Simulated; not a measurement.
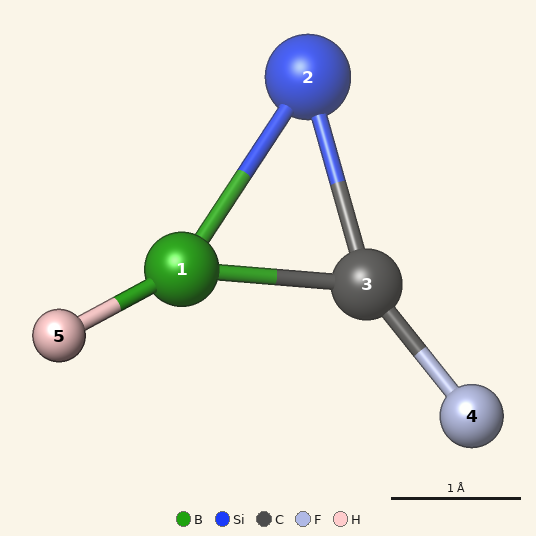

Orthographic view. Depth is shown by fading: the farther an atom, the more it takes the colour of the background. State: neutral, doublet. The geometry was computed by an optimisation with PBE0-D4/def2-TZVP. No frequency run is at hand to confirm it as a minimum.

Write a Z-matrix (Å, degrees) in the order of the atom numbers, with these reference atoms: 2 to 1; 3 to 1, 2; 4 to 3, 1, 2; 5 to 1, 3, 4.

```
B  
Si   1   1.968
C    1   1.499   2    58.1
F    3   1.318   1   129.7   2   180.0
H    1   1.183   3   147.9   4     0.0
```

Cost: the PBE0-D4/def2-TZVP run behind this (5 atoms in its input) took 22 s of wall time on 2 threads of Intel Xeon at 2.6 GHz. The host was shared, so the time is rough. The program was a development build.
